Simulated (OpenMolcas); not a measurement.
# A workflow on C8H18 (SMILES CCCCCC(C)C)

We compute a single-point energy (singlet C8H18, HF/STO-3G), then the energy (singlet C8H18, CASSCF(4,4)/STO-3G), then the energy (singlet C8H18, CASPT2(4,4)/STO-3G), then the energy (triplet C8H18, CASPT2(4,4)/STO-3G) of C8H18. 

The calculation is run with OpenMolcas 26.06.

### Step 1. The system as given

C8H18: 26 atoms, total charge 0, spin state singlet. As SMILES, `CCCCCC(C)C`. The shape is that of a PBE0-D4/def2-TZVP optimisation. This is one conformer, not always the lowest.

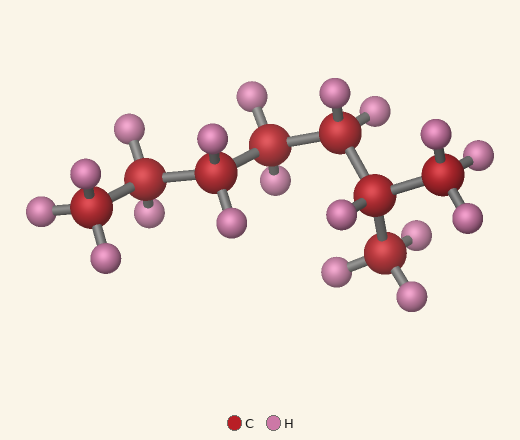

The structure, seen from a chosen angle (carbon red, hydrogen pink).

### Step 2. A single-point energy at HF/STO-3G (RICD fitting) (run 1)

File coord.xyz:

```xyz
26

C     -1.363600    -2.913900    -1.962400
C     -1.493600    -1.411000    -1.786700
C     -0.818500    -0.898000    -0.525400
C     -0.939200     0.607400    -0.353300
C     -0.365400     1.140500     0.953000
C      1.120100     0.875000     1.191500
C      1.991500     1.451300     0.085100
C      1.537900     1.428000     2.546200
H     -1.812800    -3.448800    -1.120700
H     -1.856000    -3.257800    -2.874900
H     -0.313300    -3.214100    -2.018300
H     -2.553600    -1.132000    -1.766800
H     -1.064400    -0.900000    -2.656600
H     -1.253000    -1.399900     0.349000
H      0.237900    -1.190300    -0.544900
H     -0.462800     1.107500    -1.204300
H     -1.998600     0.884400    -0.404900
H     -0.532400     2.224300     0.999600
H     -0.931700     0.711800     1.789200
H      1.274800    -0.211000     1.214100
H      1.772300     1.003700    -0.886900
H      1.838600     2.532100    -0.004000
H      3.051100     1.283000     0.294200
H      2.587300     1.209300     2.759900
H      1.412700     2.515400     2.575600
H      0.934500     1.003100     3.352900
```

File step1.input:

```
>>> EXPORT MOLCAS_PRINT=2
&gateway
coord=coord.xyz
basis=STO-3G
group=NoSym
ricd
&seward
&scf
prorbitals=1 1
```

Command:

```sh
$ export MOLCAS_MEM=1860
$ pymolcas step1.input > step1.log
```

The program printed:

```text
--- Start Module: gateway ---
[...]
--- Stop Module: gateway /rc=_RC_ALL_IS_WELL_ ---
--- Start Module: seward ---
[...]
      Basis functions           58
--- Stop Module: seward /rc=_RC_ALL_IS_WELL_ ---
--- Start Module: scf ---
[...]
       Convergence after  12 Iterations
[...]
::    Total SCF energy                               -309.7452584962
[...]
      Total spin, S                                     0.0000000000
[...]
      Total electronic charge=   66.000000
      Total            charge=   -0.000000
[...]
      Dipole Moment (debye):
      Origin of the operator (angstrom)=   -0.0319    0.0269    0.0143
                   X= -2.6568E-02               Y= -3.5754E-03               Z= -6.2389E-04           Total=  2.6815E-02
      Quadrupole Moment (debye*angstrom):
[...]
--- Stop Module: scf /rc=_RC_ALL_IS_WELL_ ---
[...]
```

It took 2.4 s on 1 thread of Arm Neoverse V1, shared host; peak memory 0.082 GiB.

### Step 3. The energy at CASSCF(4,4)/STO-3G (RICD fitting) (run 2)

coord.xyz is that of step 2.

File step2.inp:

```
&GATEWAY
COORD = coord.xyz
BASIS = STO-3G
GROUP = NoSym
RICD
&SEWARD
&RASSCF
FILEORB = $CurrDir/step1.ScfOrb
SPIN = 1
NACTEL = 4 0 0
INACTIVE = 31
RAS2 = 4
ORBLISTING = Nothing
ORBAPPEAR = Compact
```

Command:

```sh
$ export MOLCAS_MEM=1860
$ pymolcas step2.inp > step2.log
```

The program printed:

```text
--- Start Module: gateway ---
[...]
--- Stop Module: gateway /rc=_RC_ALL_IS_WELL_ ---
--- Start Module: seward ---
[...]
      Basis functions           58
--- Stop Module: seward /rc=_RC_ALL_IS_WELL_ ---
--- Start Module: rasscf ---
[...]
      Number of active orbitals                  4
[...]
      Spin quantum number                      0.0
[...]
      Active orbitals                            4
[...]
      Number of CSFs                            20
[...]
      Number of root(s) required                 1
[...]
      Convergence after 15 iterations
[...]
      printout of CI-coefficients larger than  0.05 for root  1
      energy=    -309.776007
      conf/sym  1111     Coeff  Weight
             1  2200  -0.99102 0.98212
             6  2020   0.06417 0.00412
            10  udud  -0.07643 0.00584
            14  0202   0.06074 0.00369
      Natural orbitals and occupation numbers for root  1
      sym 1:   1.983540   1.980534   0.017302   0.018624
      ************************************************************************************************************************
      *                                                    Final results                                                     *
[...]
::    RASSCF root number  1 Total energy:   -309.77600673
[...]
      Total electronic charge=   66.000000
      Total            charge=   -0.000000
[...]
      Dipole Moment (debye):
      Origin of the operator (angstrom)=   -0.0319    0.0269    0.0143
                   X= -2.6005E-02               Y= -5.2986E-03               Z= -3.3521E-03           Total=  2.6750E-02
      Quadrupole Moment (debye*angstrom):
[...]
--- Stop Module: rasscf /rc=_RC_ALL_IS_WELL_ ---
[...]
```

Run time: 3.3 s. Hardware: 1 thread of Arm Neoverse V1, shared host; peak memory 0.082 GiB.

### Step 4. A single-point energy at CASPT2(4,4)/STO-3G (RICD fitting, ipea shift 0.25 Eh, pt2 variant SS) (run 3)

coord.xyz is that of step 3.

File step3.inp:

```
>>> EXPORT MOLCAS_PRINT=2

&GATEWAY
  Coord=coord.xyz
  Basis=STO-3G
  Group=NoSym
  RICD

&SEWARD

&RASSCF
  FileOrb=$CurrDir/step2.RasOrb
  Spin=1
  Nactel=4 0 0
  Inactive=31
  Ras2=4
  OrbListing=Nothing
  OrbAppear=Compact

&CASPT2
  Imaginary=0.2
```

Command:

```sh
$ export MOLCAS_MEM=1860
$ pymolcas step3.inp > step3.log
```

The program printed:

```text
--- Start Module: gateway ---
[...]
--- Stop Module: gateway /rc=_RC_ALL_IS_WELL_ ---
[...]
      Basis functions           58
[...]
--- Start Module: rasscf ---
[...]
      Number of active orbitals                  4
[...]
      Spin quantum number                      0.0
[...]
      Active orbitals                            4
[...]
      Number of CSFs                            20
[...]
      Number of root(s) required                 1
[...]
      Convergence after  4 iterations
[...]
      printout of CI-coefficients larger than  0.05 for root  1
      energy=    -309.776007
      conf/sym  1111     Coeff  Weight
             1  2200  -0.99102 0.98212
             6  2020   0.06417 0.00412
            10  udud  -0.07641 0.00584
            14  0202   0.06073 0.00369
      Natural orbitals and occupation numbers for root  1
      sym 1:   1.983540   1.980534   0.017302   0.018624
      ************************************************************************************************************************
      *                                                    Final results                                                     *
[...]
::    RASSCF root number  1 Total energy:   -309.77600671
[...]
      Total electronic charge=   66.000000
      Total            charge=   -0.000000
[...]
      Dipole Moment (debye):
      Origin of the operator (angstrom)=   -0.0319    0.0269    0.0143
                   X= -2.6014E-02               Y= -5.3213E-03               Z= -3.3556E-03           Total=  2.6764E-02
      Quadrupole Moment (debye*angstrom):
[...]
--- Stop Module: rasscf /rc=_RC_ALL_IS_WELL_ ---
--- Start Module: caspt2 ---
[...]
      E2 (Variational):          -0.3847940625
      Total energy:            -310.1608007780
[...]
      Reference weight:           0.87304
[...]
::    CASPT2 Root  1     Total energy:   -310.16080078
[...]
--- Stop Module: caspt2 /rc=_RC_ALL_IS_WELL_ ---
[...]
```

Wall time 2.6 s (1 thread of Arm Neoverse V1, shared host); peak memory 0.082 GiB.

### Step 5. The triplet: the energy at CASPT2(4,4)/STO-3G (RICD fitting, ipea shift 0.25 Eh, pt2 variant SS) (run 4)

File step4.inp:

```
* C8H18 CASPT2

&GATEWAY
 Coord
 26
 angstrom
 C       -1.363600      -2.913900      -1.962400
 C       -1.493600      -1.411000      -1.786700
 C       -0.818500      -0.898000      -0.525400
 C       -0.939200       0.607400      -0.353300
 C       -0.365400       1.140500       0.953000
 C        1.120100       0.875000       1.191500
 C        1.991500       1.451300       0.085100
 C        1.537900       1.428000       2.546200
 H       -1.812800      -3.448800      -1.120700
 H       -1.856000      -3.257800      -2.874900
 H       -0.313300      -3.214100      -2.018300
 H       -2.553600      -1.132000      -1.766800
 H       -1.064400      -0.900000      -2.656600
 H       -1.253000      -1.399900       0.349000
 H        0.237900      -1.190300      -0.544900
 H       -0.462800       1.107500      -1.204300
 H       -1.998600       0.884400      -0.404900
 H       -0.532400       2.224300       0.999600
 H       -0.931700       0.711800       1.789200
 H        1.274800      -0.211000       1.214100
 H        1.772300       1.003700      -0.886900
 H        1.838600       2.532100      -0.004000
 H        3.051100       1.283000       0.294200
 H        2.587300       1.209300       2.759900
 H        1.412700       2.515400       2.575600
 H        0.934500       1.003100       3.352900
 Basis=STO-3G
 Group=NoSym
 RICD

&SEWARD

&RASSCF
 FileOrb=$CurrDir/step2.RasOrb
 Spin=3
 Nactel=4 0 0
 Inactive=31
 Ras2=4
 OrbListing=Nothing
 OrbAppear=Compact

&CASPT2
 Imaginary=0.2
```

Command:

```sh
$ export MOLCAS_MEM=1860
$ pymolcas step4.inp > step4.log
```

The program printed:

```text
--- Start Module: gateway ---
[...]
--- Stop Module: gateway /rc=_RC_ALL_IS_WELL_ ---
[...]
      Basis functions           58
[...]
--- Start Module: rasscf ---
[...]
      Number of active orbitals                  4
[...]
      Spin quantum number                      1.0
[...]
      Active orbitals                            4
[...]
      Number of CSFs                            15
[...]
      Number of root(s) required                 1
[...]
      Convergence after 22 iterations
[...]
      printout of CI-coefficients larger than  0.05 for root  1
      energy=    -309.174895
      conf/sym  1111     Coeff  Weight
             2  2u0u  -0.97808 0.95665
             3  u2u0  -0.18202 0.03313
            14  0u2u  -0.08953 0.00802
      Natural orbitals and occupation numbers for root  1
      sym 1:   1.948312   1.032591   0.051605   0.967492
      ************************************************************************************************************************
      *                                                    Final results                                                     *
[...]
::    RASSCF root number  1 Total energy:   -309.17489484
[...]
      Total electronic charge=   66.000000
      Total            charge=   -0.000000
[...]
      Dipole Moment (debye):
      Origin of the operator (angstrom)=   -0.0319    0.0269    0.0143
                   X=  5.1571E-02               Y= -8.5045E-03               Z=  1.0299E-01           Total=  1.1550E-01
      Quadrupole Moment (debye*angstrom):
[...]
--- Stop Module: rasscf /rc=_RC_ALL_IS_WELL_ ---
[...]
--- Start Module: caspt2 ---
[...]
      E2 (Variational):          -0.3935591372
      Total energy:            -309.5684539824
[...]
      Reference weight:           0.86503
[...]
::    CASPT2 Root  1     Total energy:   -309.56845398
[...]
--- Stop Module: caspt2 /rc=_RC_ALL_IS_WELL_ ---
[...]
```

Run time: 4.5 s. Hardware: 1 thread of Arm Neoverse V1, shared host; peak memory 0.082 GiB.

### Step 6. Overview of the runs

```csv
run,level,active rule,inactive,partner,energy (Eh),dipole moment (D) of the reference,wall time
1,HF/STO-3G (RICD fitting),–,–,base,-309.745258,0.03,2.4 s
2,"CASSCF(4,4)/STO-3G (RICD fitting)",frontier window,31,base,-309.776007,0.03,3.3 s
3,"CASPT2(4,4)/STO-3G (RICD fitting, ipea shift 0.25 Eh, pt2 variant SS)",frontier window,31,base,-310.160801,0.03,2.6 s
4,"CASPT2(4,4)/STO-3G (RICD fitting, ipea shift 0.25 Eh, pt2 variant SS)",frontier window,31,triplet,-309.568454,0.12,4.5 s
```

### Step 7. Results

| quantity | value |
| --- | --- |
| triplet: total energy | -309.56845 Eh |
| triplet: dipole moment (CASSCF density) | 0.12 D |
| vertical energy of the triplet above the singlet | 16.119 eV |

**Reading.** At this shape the triplet lies 16.12 eV (1555 kJ/mol) above the singlet. In a minimal basis such a difference can be off by several eV, whatever the method. Below the HF energy at the same shape and in the same basis (STO-3G): CASSCF(4,4) -30.7 mEh; CASPT2(4,4) -415.5 mEh. Active-space methods hold only the correlation inside their space unless a perturbation or CI step follows. In runs 1, 2, 3, 4 the basis is minimal, so the values are rough. All runs together took 13 s, the longest 4.5 s.
